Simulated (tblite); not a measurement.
Frequency calculation, with input and output: C$_{6}$H$_{9}$NOSi

The run: frequency calculation of C$_{6}$H$_{9}$NOSi, SMILES CC(=O)C1=CC=C(N)[SiH2]1. Method and program: GFN2-xTB harmonic vibrations, gas phase (tblite 0.8.0).

It belongs to a series of runs on one base structure; here: H replaced by NH2.

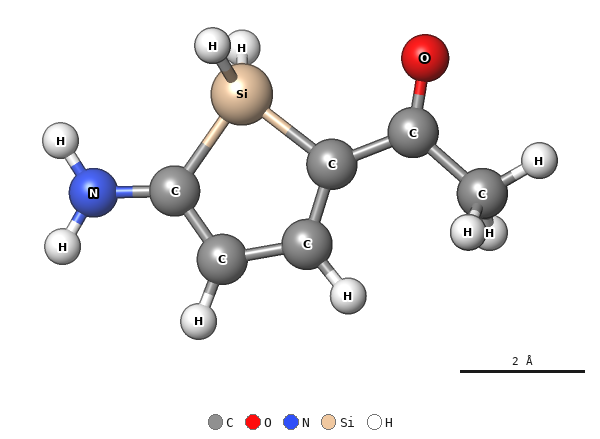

**Figure 1.** The structure (ball-and-stick view, seen at a tilt).

**Input file**
```
{"job": {"kind": "ir", "xc": "GFN2-xTB", "basis": "xTB"}, "charge": 0, "multiplicity": 1}
C     -3.044558    -0.516243    -0.605886
C     -2.006680     0.070306     0.329461
O     -2.321207     0.566701     1.402679
C     -0.626530     0.030695    -0.076501
C     -0.093043    -0.476581    -1.225790
C      1.317434    -0.388706    -1.385830
C      1.992294     0.196708    -0.355855
N      3.333294     0.337605    -0.310559
Si     0.744261     0.714527     1.008485
H     -3.016626     0.002388    -1.561661
H     -4.033043    -0.410010    -0.166904
H     -2.836079    -1.570378    -0.775848
H     -0.688408    -0.931225    -2.005819
H      1.800282    -0.766008    -2.276480
H      3.756323     0.884221     0.415814
H      3.895783     0.111712    -1.115502
H      1.031989    -0.014766     2.241582
H      0.785755     2.165370     1.188197
```

The first line tells a small driver script what to run in tblite; the rest is the geometry in Å.

Machine: 1 CPU thread, shared host.

Launch command:
```bash
OMP_NUM_THREADS=1 python <driver script> task.json out
```

**What the program printed**
```
mode    cm-1     km/mol
  1      67.4      5.05
  2      88.1      0.54
  3     122.0      8.18
  4     133.1      0.34
  5     197.5    215.12
  6     216.5     19.26
  7     295.0      0.79
  8     298.4      0.91
  9     300.4     10.68
 10     368.0      1.06
 11     404.6     11.38
 12     492.2     46.74
 13     510.2     54.87
 14     540.8     20.26
 15     570.6     15.31
 16     590.9     51.87
 17     597.7     55.10
 18     605.0      8.86
 19     657.3      0.77
 20     706.0     31.13
 21     760.5    211.59
 22     806.5     24.30
 23     880.1      2.10
 24     946.7     30.07
 25     987.9     18.56
 26    1000.7     20.32
 27    1037.6      1.94
 28    1099.9    129.17
 29    1241.9      1.70
 30    1292.3    212.95
 31    1322.7     18.66
 32    1343.3     17.93
 33    1363.8     27.38
 34    1465.4      6.13
 35    1469.4    224.67
 36    1471.5      7.46
 37    1491.7   1141.64
 38    1597.5     99.32
 39    1664.9    364.22
 40    2267.5    341.75
 41    2279.3    259.93
 42    3024.2     20.83
 43    3027.6      7.18
 44    3051.7     41.08
 45    3053.0      4.34
 46    3064.4     86.83
 47    3440.8     19.66
 48    3540.7     18.28
```

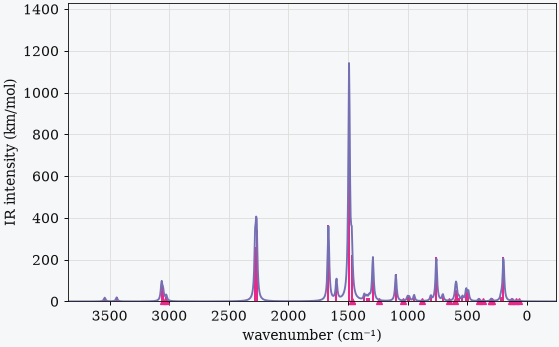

**Figure 2.** Harmonic infrared spectrum, unscaled: sticks (degenerate modes added up, dark ones marked on the axis) with a Lorentzian envelope of 16 cm⁻¹ full width, scaled to the tallest stick. 48 modes from 67 to 3541 cm⁻¹, none imaginary. The strongest line is at 1492 cm⁻¹ (1142 km/mol).

**Results in brief**

| quantity | value |
| --- | --- |
| outcome | converged |
| total energy | −710.0794 eV |
| zero-point energy | 82.5660 kcal/mol |
| wall time | 0.6 s |
| peak memory | 0.18 GiB |

Hardware used: one thread of Arm Neoverse V2. The machine was shared with other jobs.
